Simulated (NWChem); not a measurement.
# Energy and gradient calculation, with input and output: C₂H₃AlCl₂ (part 1 of 2)

The run: energy and gradient calculation of C₂H₃AlCl₂. Method and program: HF/3-21G, RHF (NWChem 7.3.0).

The geometry comes from this level: PBE0-D4/def2-TZVP.

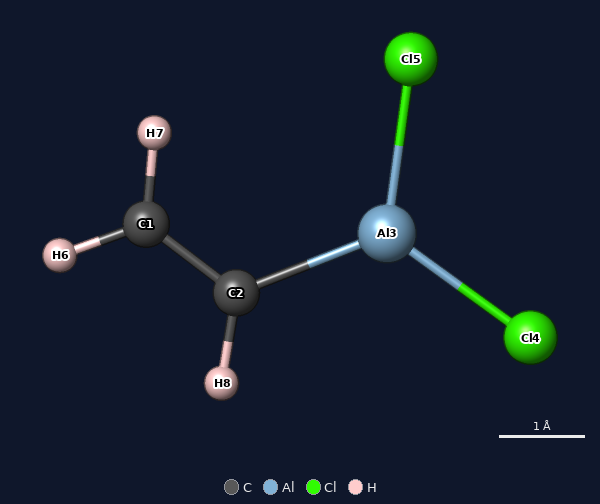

Figure 1. The input geometry (ball-and-stick view, seen on its broad side; atoms are numbered from 1 in the order of the input). Sticks mark near contacts. Bond lengths as drawn: Al–C 1.92 Å, Al–Cl 2.09 Å, C–C 1.33 Å and C–H 1.09 Å.

## Input
```
START run
TITLE "C2H3AlCl2 hf"
memory total 2200 mb
charge 0
GEOMETRY noautosym nocenter noautoz
C     0.668900   -0.070500    1.286600
C    -0.052200   -0.657700    0.329600
Al   -0.537900    0.294700   -1.263000
Cl   -1.662400   -0.581900   -2.785800
Cl    0.066300    2.279100   -1.508200
H     0.957600   -0.588100    2.199000
H     1.006200    0.959700    1.202800
H    -0.354500   -1.692400    0.483000
END
BASIS spherical bse
* library 3-21G
END
SCF
thresh 1e-08
maxiter 80
END
TASK scf gradient
```

Run on 1 thread of Intel Xeon (Granite Rapids), 16 GiB of memory available, shared host.

Command:
```bash
nwchem run.nw > run.out
```

## The program's output
```
Northwest Computational Chemistry Package (NWChem) 7.3.0
             --------------------------------------------------------

           Job information
           ---------------

    nwchem branch   = 7.3.0
    use scalapack   = T
    input           = run.nw
    prefix          = run.
    data base       = ./run.db
    status          = startup
    nproc           =        1

           Memory information
           ------------------

    heap     =     72089598 doubles =      550.0 Mbytes
    stack    =     72089595 doubles =      550.0 Mbytes
    global   =    144179200 doubles =     1100.0 Mbytes (distinct from heap & stack)
    total    =    288358393 doubles =     2200.0 Mbytes
    verify   = yes
    hardfail = no

           Directory information
           ---------------------

  0 permanent = .
  0 scratch   = .

                                NWChem Input Module
                                -------------------

                                   C2H3AlCl2 hf
                                   ------------

 Scaling coordinates for geometry "geometry" by  1.889725989
 (inverse scale =  0.529177249)

                             Geometry "geometry" -> ""
                             -------------------------

 Output coordinates in angstroms (scale by  1.889725989 to convert to a.u.)

  No.       Tag          Charge          X              Y              Z
 ---- ---------------- ---------- -------------- -------------- --------------
    1 C                    6.0000     0.66890000    -0.07050000     1.28660000
    2 C                    6.0000    -0.05220000    -0.65770000     0.32960000
    3 Al                  13.0000    -0.53790000     0.29470000    -1.26300000
    4 Cl                  17.0000    -1.66240000    -0.58190000    -2.78580000
    5 Cl                  17.0000     0.06630000     2.27910000    -1.50820000
    6 H                    1.0000     0.95760000    -0.58810000     2.19900000
    7 H                    1.0000     1.00620000     0.95970000     1.20280000
    8 H                    1.0000    -0.35450000    -1.69240000     0.48300000

      Atomic Mass
      -----------

      C                 12.000000
      Al                26.981540
      Cl                34.968850
      H                  1.007825

 Effective nuclear repulsion energy (a.u.)     295.2655653177

            Nuclear Dipole moment (a.u.)
            ----------------------------
        X                 Y               Z
 ---------------- ---------------- ----------------
   -54.4560448403    51.0103184727  -143.3073703440

            XYZ format geometry
            -------------------
     8
 geometry
 C                     0.66890000    -0.07050000     1.28660000
 C                    -0.05220000    -0.65770000     0.32960000
 Al                   -0.53790000     0.29470000    -1.26300000
 Cl                   -1.66240000    -0.58190000    -2.78580000
 Cl                    0.06630000     2.27910000    -1.50820000
 H                     0.95760000    -0.58810000     2.19900000
 H                     1.00620000     0.95970000     1.20280000
 H                    -0.35450000    -1.69240000     0.48300000

 ==============================================================================
                                internuclear distances
 ------------------------------------------------------------------------------
       center one      |      center two      | atomic units |  angstroms
 ------------------------------------------------------------------------------
    2 C                |   1 C                |     2.52166  |     1.33441
    3 Al               |   2 C                |     3.62480  |     1.91816
    4 Cl               |   3 Al               |     3.94217  |     2.08611
    5 Cl               |   3 Al               |     3.94723  |     2.08879
    6 H                |   1 C                |     2.05601  |     1.08799
    7 H                |   1 C                |     2.05460  |     1.08725
    8 H                |   2 C                |     2.05756  |     1.08882
 ------------------------------------------------------------------------------
                         number of included internuclear distances:          7
 ==============================================================================

 ==============================================================================
                                 internuclear angles
 ------------------------------------------------------------------------------
        center 1       |       center 2       |       center 3       |  degrees
 ------------------------------------------------------------------------------
    2 C                |   1 C                |   6 H                |   122.38
    2 C                |   1 C                |   7 H                |   121.96
    6 H                |   1 C                |   7 H                |   115.66
    1 C                |   2 C                |   3 Al               |   120.92
    1 C                |   2 C                |   8 H                |   117.85
    3 Al               |   2 C                |   8 H                |   121.23
    2 C                |   3 Al               |   4 Cl               |   122.27
    2 C                |   3 Al               |   5 Cl               |   119.73
    4 Cl               |   3 Al               |   5 Cl               |   118.00
 ------------------------------------------------------------------------------
                            number of included internuclear angles:          9
 ==============================================================================

 Summary of "ao basis" -> "" (spherical)
 ------------------------------------------------------------------------------
       Tag                 Description            Shells   Functions and Types
 ---------------- ------------------------------  ------  ---------------------
 *                           3-21G                    on all atoms

                      Basis "ao basis" -> "ao basis" (spherical)
                      -----
  [basis functions not shown]

 Summary of "ao basis" -> "ao basis" (spherical)
 ------------------------------------------------------------------------------
       Tag                 Description            Shells   Functions and Types
 ---------------- ------------------------------  ------  ---------------------
 C                           3-21G                   5        9   3s2p
 Al                          3-21G                   7       13   4s3p
 Cl                          3-21G                   7       13   4s3p
 H                           3-21G                   2        2   2s

                                 NWChem SCF Module
                                 -----------------

                                   C2H3AlCl2 hf

  ao basis        = "ao basis"
  functions       =    63
  atoms           =     8
  closed shells   =    31
  open shells     =     0
  charge          =   0.00
  wavefunction    = RHF
  input vectors   = atomic
  output vectors  = ./run.movecs
  use symmetry    = F
  symmetry adapt  = F

 Summary of "ao basis" -> "ao basis" (spherical)
 ------------------------------------------------------------------------------
       Tag                 Description            Shells   Functions and Types
 ---------------- ------------------------------  ------  ---------------------
 C                           3-21G                   5        9   3s2p
 Al                          3-21G                   7       13   4s3p
 Cl                          3-21G                   7       13   4s3p
 H                           3-21G                   2        2   2s

 Forming initial guess at       0.0s

      Superposition of Atomic Density Guess
      -------------------------------------

 Sum of atomic energies:       -1231.54022220

      Non-variational initial energy
      ------------------------------

 Total energy =   -1233.280035
 1-e energy   =   -2290.563681
 2-e energy   =     762.018080
 HOMO         =      -0.339063
 LUMO         =      -0.017126

 Starting SCF solution at       0.1s

 ----------------------------------------------
         Quadratically convergent ROHF

 Convergence threshold     :          1.000E-08
 Maximum no. of iterations :           80
 Final Fock-matrix accuracy:          1.000E-10
 ----------------------------------------------

              iter       energy          gnorm     gmax       time
             ----- ------------------- --------- --------- --------
                 1    -1232.3249639780  6.76D-01  1.40D-01      0.2
                 2    -1232.3689231614  1.93D-01  4.35D-02      0.3
                 3    -1232.3724499204  5.68D-03  2.15D-03      0.6
                 4    -1232.3724556995  1.19D-05  3.06D-06      1.2
                 5    -1232.3724556996  9.16D-10  3.44D-10      2.1

       Final RHF  results
       ------------------

         Total SCF energy =  -1232.372455699580
      One-electron energy =  -2292.235224287826
      Two-electron energy =    764.597203270549
 Nuclear repulsion energy =    295.265565317698

        Time for solution =      2.0s

             Final eigenvalues
             -----------------

              1
    1 -104.1041
    2 -104.1038
    3  -58.1611
    4  -11.2177
    5  -11.1894
    6  -10.4987
    7  -10.4983
    8   -7.9616
    9   -7.9613
   10   -7.9583
   11   -7.9581
   12   -7.9579
   13   -7.9577
   14   -4.9651
   15   -3.2702
   16   -3.2681
   17   -3.2672
   18   -1.1102
   19   -1.0929
   20   -1.0603
   21   -0.7993
   22   -0.6666
   23   -0.6110
   24   -0.5746
   25   -0.5178
   26   -0.4994
   27   -0.4950
   28   -0.4722
   29   -0.4642
   30   -0.4472
   31   -0.4111
   32    0.0442
   33    0.0897
   34    0.1659
   35    0.1701
   36    0.2052
   37    0.2670
   38    0.2974
   39    0.3200
   40    0.3203
   41    0.3831

                       ROHF Final Molecular Orbital Analysis
                       -------------------------------------

 Vector   18  Occ=2.000000D+00  E=-1.110233D+00
              MO Center= -7.1D-01,  8.4D-01, -2.0D+00, r^2= 3.5D+00
   Bfn.  Coefficient  Atom+Function         Bfn.  Coefficient  Atom+Function
  ----- ------------  ---------------      ----- ------------  ---------------
    50      0.391786  5 Cl s                 54      0.384347  5 Cl s
    37      0.370941  4 Cl s                 41      0.362751  4 Cl s
    46     -0.324066  5 Cl s                 33     -0.306533  4 Cl s

 Vector   19  Occ=2.000000D+00  E=-1.092870D+00
              MO Center= -8.3D-01,  7.1D-01, -2.1D+00, r^2= 3.6D+00
   Bfn.  Coefficient  Atom+Function         Bfn.  Coefficient  Atom+Function
  ----- ------------  ---------------      ----- ------------  ---------------
    37      0.410650  4 Cl s                 41      0.403629  4 Cl s
    50     -0.383452  5 Cl s                 54     -0.376879  5 Cl s
    33     -0.338942  4 Cl s                 46      0.316445  5 Cl s

 Vector   20  Occ=2.000000D+00  E=-1.060255D+00
              MO Center=  3.4D-01, -3.0D-01,  8.1D-01, r^2= 1.3D+00
   Bfn.  Coefficient  Atom+Function         Bfn.  Coefficient  Atom+Function
  ----- ------------  ---------------      ----- ------------  ---------------
     6      0.389408  1 C  s                 15      0.360582  2 C  s
     2      0.187373  1 C  s                  1     -0.171051  1 C  s
    11      0.161693  2 C  s                 10     -0.157938  2 C  s

 Vector   21  Occ=2.000000D+00  E=-7.993179D-01
              MO Center=  3.7D-01, -3.6D-01,  9.2D-01, r^2= 2.2D+00
   Bfn.  Coefficient  Atom+Function         Bfn.  Coefficient  Atom+Function
  ----- ------------  ---------------      ----- ------------  ---------------
    15      0.457679  2 C  s                  6     -0.405782  1 C  s
    60     -0.152508  7 H  s

 Vector   22  Occ=2.000000D+00  E=-6.666157D-01
              MO Center=  4.1D-01, -2.4D-01,  9.1D-01, r^2= 2.5D+00
   Bfn.  Coefficient  Atom+Function         Bfn.  Coefficient  Atom+Function
  ----- ------------  ---------------      ----- ------------  ---------------
     5     -0.217577  1 C  pz                 4      0.214621  1 C  py
    13      0.212678  2 C  py                58     -0.188972  6 H  s
    17      0.167935  2 C  py                 8      0.164927  1 C  py
     9     -0.156785  1 C  pz
```

The NWChem run behind this (8 atoms in its input) took 3.3 s of wall time on one thread of Intel Xeon 6975P-C (Granite Rapids). The machine was shared, so the time is rough.
